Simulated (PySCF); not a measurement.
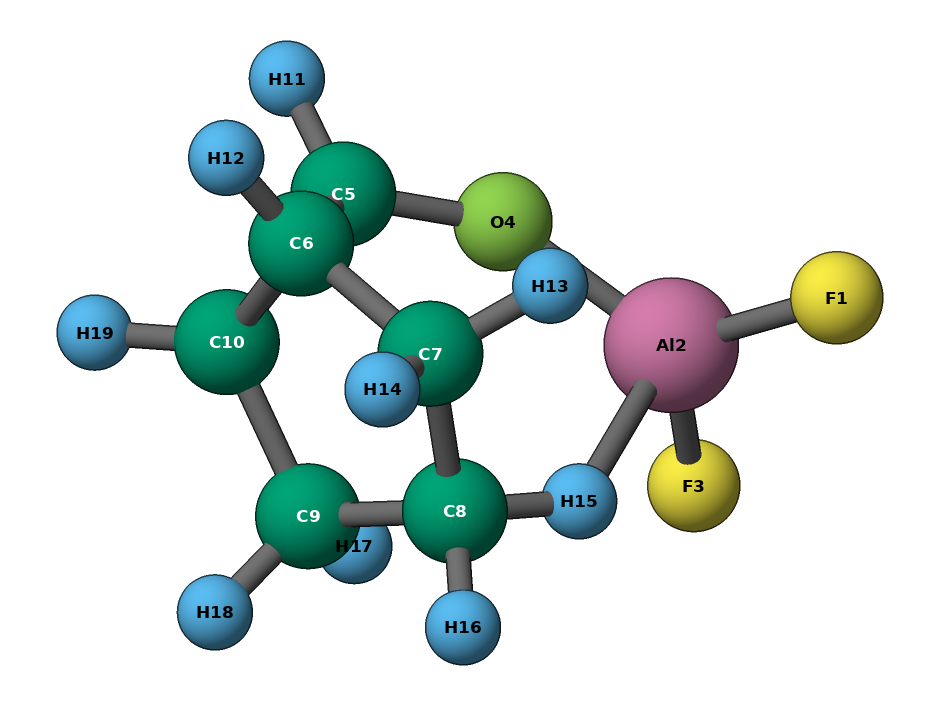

The computed structure is the end point of a GFN2-xTB optimisation. No frequency run is at hand to confirm it as a minimum. Level of theory: GIAO PBE0/pcSseg-1 NMR shielding, non-relativistic, gas phase (PySCF 2.14.0). Principal shieldings σ11 ≤ σ22 ≤ σ33, span Ω = σ33 − σ11, skew κ = 3(σiso − σ22)/Ω.

Give the shielding tensors of the F atoms.

```csv
atom,σ11,σ22,σ33,σiso,Ω,κ
F1,330.3,351.9,458.6,380.3,128.3,0.66
F3,329.9,352.1,459.1,380.4,129.3,0.66
```

Shieldings and span in ppm.

The geometry is semi-empirical. Around Al such bond lengths and angles can be off by a tenth of an ångström or more and by several degrees, and values that hang on the shape move with them.

Cost: the PBE0/pcSseg-1 NMR shielding run behind this (19 atoms in its input) took 2.9 min of wall time on one thread of Intel Xeon at 2.5 GHz, with a peak memory of 1 GiB. The host was shared with other jobs, which can slow a run.
